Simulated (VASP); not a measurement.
# States at the surface and inside: Zr(101̄0)

A slab of 12 layers with Zr(101̄0) faces, relaxed. Calculated in VASP with the r²SCAN functional (a plane-wave cutoff of 320 eV and 9 × 6 × 1 k-points). The curves give the density of states an atom of a layer. Energies come in steps of 0.2 eV.

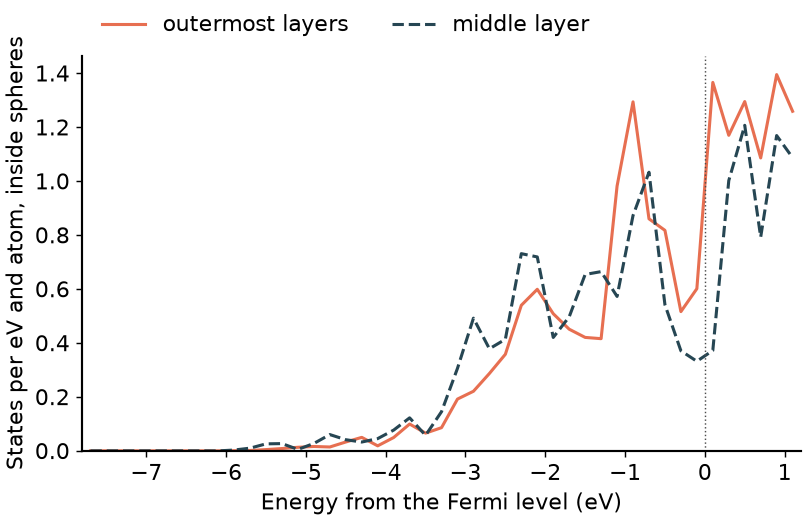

On average between 0 and 1 eV the outermost layers have 1.3 states per eV and atom, the middle layer 0.91. Between −4 and −2 eV the outermost layers have 0.25 states per eV and atom on average, the middle layer 0.34.

The run (VASP, SCF, r2SCAN, Zr, 12 atoms, k-mesh 9×6×1, cutoff 320 eV) took 6.2 min on 4 MPI ranks of Intel Xeon Platinum 8488C (Sapphire Rapids), shared host.
